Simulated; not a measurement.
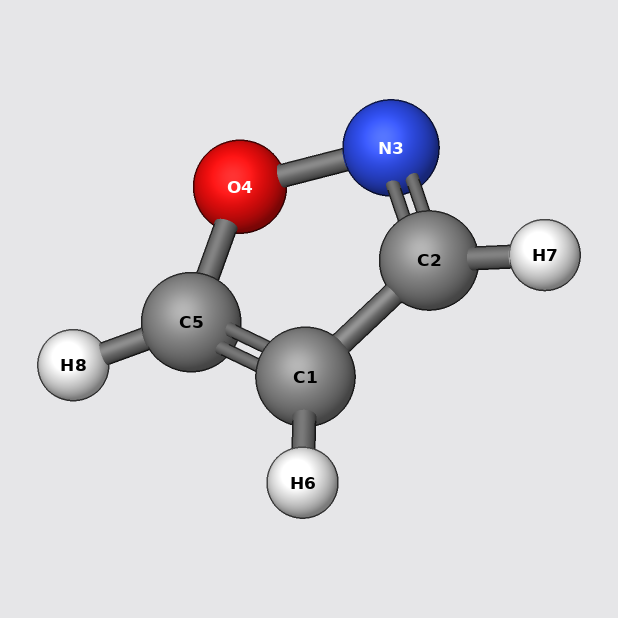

The questions are on Mulliken charges. The computed structure is the end point of a PBE0-D4/def2-TZVP optimisation. Properties computed with RKS r2SCAN-D4/def2-TZVPP.

**Which atom carries the highest charge (most positive or least negative)?**

H8 (0.13 e).

**And the lowest?**

C1 (−0.20 e).

Give the Mulliken charges atom by atom.

```json
{"atom": "C1", "value (e)": "−0.20"}
{"atom": "C2", "value (e)": "0.05"}
{"atom": "N3", "value (e)": "−0.17"}
{"atom": "O4", "value (e)": "−0.11"}
{"atom": "C5", "value (e)": "0.10"}
{"atom": "H6", "value (e)": "0.11"}
{"atom": "H7", "value (e)": "0.10"}
{"atom": "H8", "value (e)": "0.13"}
```

Mulliken values depend strongly on the basis set and can even reverse the polarity of a bond.

Time and hardware: the r2SCAN-D4/def2-TZVPP single point behind this (8 atoms in its input) took 2.4 s of wall time on 4 threads of Arm Neoverse V2. The host was shared, so the time is rough. The program was a development build.
